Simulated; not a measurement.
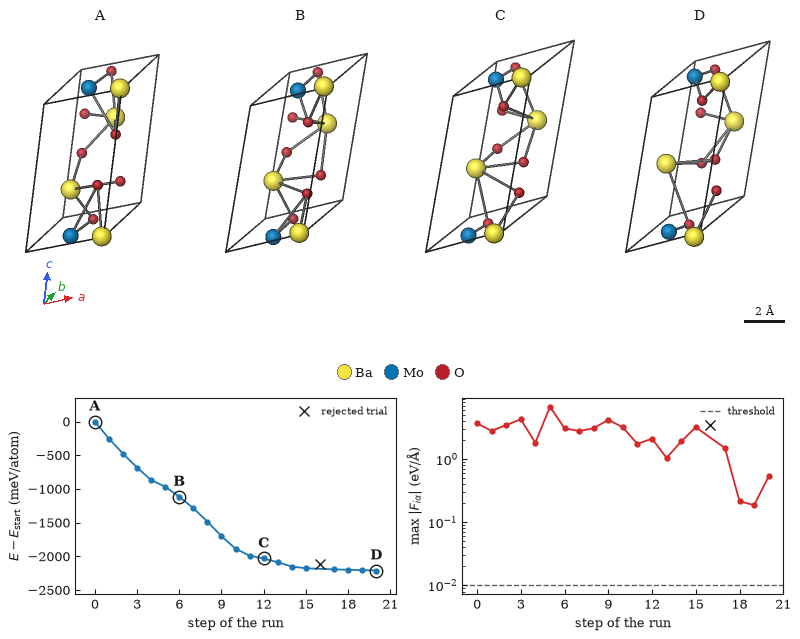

Frames of a relaxation of solid Ba₃MoO₆ (built on the Pr3NF6-1 type type), marked on the history of the run. The picture is a ball-and-stick view of the cell of the calculation, seen slightly off an axis.

All numbers below come from DFT, PBEsol, plane waves, PAW. Set-up: plane-wave cutoff 420 eV; k-point mesh 6 × 4 × 4; occupations fermi dirac; smearing width 0.03 eV; no spin polarisation; cell and atoms relaxed; force threshold 0.01 eV/Å; at most 120 steps.

Describe the path.

The run was cut off at its time limit before the relaxation converged, so the last structure is only a point on the way. The atom that moves furthest relative to the cell is an O atom (1.53 Å roughly along [−3 −1 3]). By element the largest moves are O 1.53 Å, Ba 1.21 Å, Mo 0.40 Å. The volume changes by +7.8 %, with a 4.274 → 4.158 Å (−2.7 %), b 6.351 → 6.906 Å (+8.8 %), c 7.592 → 7.997 Å (+5.3 %), α 65.8° → 66.0°, β 75.5° → 69.3°, γ 89.7° → 87.2°. Near-neighbour distances that change, for instance: Mo–O 3.303 → 5.205 Å, Mo–O 3.143 → 1.761 Å, Ba–Mo 2.661 → 3.974 Å, O–O 2.778 → 1.480 Å. New bonds form, among them: Ba–O (3.39 → 2.66 Å), Ba–O (3.90 → 2.65 Å), Ba–O (4.04 → 3.08 Å). Bonds break, among them: Ba–O (2.64 → 3.77 Å), Ba–O (2.64 → 3.88 Å). Bond angles that change, for instance: Ba–O–Ba 102.0° → 178.1°, O–Ba–O 84.8° → 150.3°, Ba–O–Ba 101.1° → 162.5°. The space group stays P1 (No. 1). After 19 accepted moves (20 points after the start) the energy has fallen by 2209 meV per atom. The largest force component goes from 3.7 to 0.53 eV/Å. Pressure: −3.85 GPa at the start and −0.47 GPa at the end. The line search rejected the trial step at point 16 of the run. The run took 5.7 min on 4 threads of Arm Neoverse V1, with other jobs on the host, peak memory 0.72 GiB. From step 0 to 6: an O atom moves most (0.85 Å), volume −1.5 %, energy −1116 meV per atom. From step 6 to 12: an O atom moves most (0.98 Å), volume +9.3 %, energy −914 meV per atom. From step 12 to 20: an O atom moves most (0.79 Å), volume +0.2 %, energy −178 meV per atom.

| step | E − E(0), meV/atom | largest force component, eV/Å | pressure, GPa | volume, Å³/atom | note |
| --- | --- | --- | --- | --- | --- |
| 0 | 0.00 | 3.7132 | -3.85 | 18.091 |  |
| 1 | -253.51 | 2.8309 | -3.94 | 17.554 |  |
| 2 | -475.52 | 3.4936 | -2.28 | 17.083 |  |
| 3 | -681.73 | 4.3058 | -0.21 | 16.842 |  |
| 4 | -867.31 | 1.8284 | 4.13 | 16.721 |  |
| 5 | -965.67 | 6.8360 | 6.46 | 17.248 |  |
| 6 | -1116.02 | 3.1089 | -1.63 | 17.816 |  |
| 7 | -1284.91 | 2.7999 | -1.05 | 17.894 |  |
| 8 | -1483.87 | 3.1091 | -0.07 | 17.944 |  |
| 9 | -1699.11 | 4.2429 | 2.11 | 18.076 |  |
| 10 | -1886.35 | 3.2100 | 3.67 | 18.231 |  |
| 11 | -1988.33 | 1.7577 | 1.68 | 18.850 |  |
| 12 | -2030.46 | 2.1245 | -1.02 | 19.467 |  |
| 13 | -2085.88 | 1.0524 | -1.29 | 19.637 |  |
| 14 | -2150.28 | 1.9169 | -1.77 | 19.501 |  |
| 15 | -2175.34 | 3.2292 | 1.85 | 19.294 |  |
| 16 | -2106.57 | 3.4398 | -2.06 | 19.425 | rejected |
| 17 | -2191.61 | 1.5079 | 0.92 | 19.332 |  |
| 18 | -2198.41 | 0.2165 | -0.22 | 19.363 |  |
| 19 | -2202.70 | 0.1875 | -0.08 | 19.352 |  |
| 20 | -2208.77 | 0.5349 | -0.47 | 19.508 |  |
